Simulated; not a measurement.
# Relaxation around C on the P site in InP

C on the P site in InP, a crystal with space group F4̄3m: charge state −1, in a supercell of 64 atoms. The atoms were relaxed with LDA.

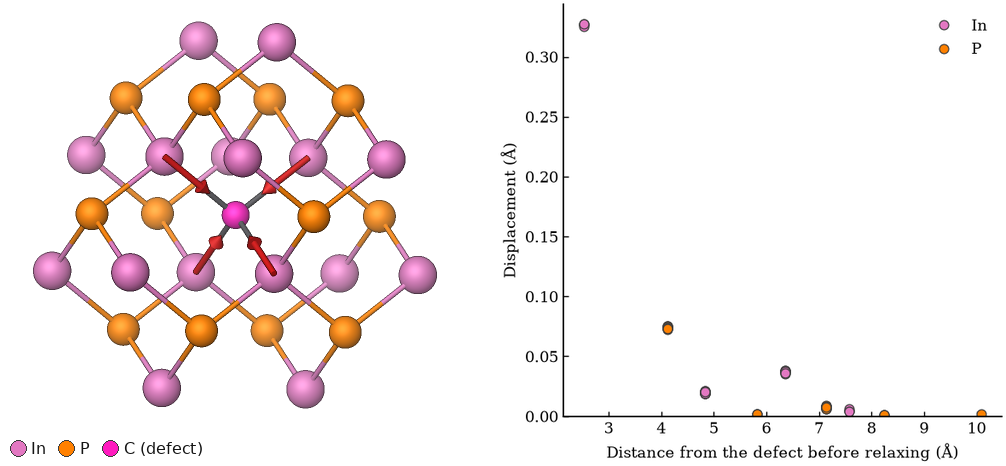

Left: the surroundings of the defect before relaxing, with arrows 5 times as long as the displacements. Right: how far each other atom moves.

The nearest neighbours of the C atom are four In. Their distance from it shrinks from 2.52 to 2.20 Å on average. The largest displacement of another atom is 0.33 Å; beyond 5.8 Å, half the shortest distance between a defect and its periodic image, no atom moves by more than 0.04 Å.

Cost of the run (relaxation of atoms, LDA, In32P31C, 64 atoms, charge -1, k-mesh 1×1×1, cutoff 420 eV): 70 s of wall time on 4 threads of Arm Neoverse V1, shared host.
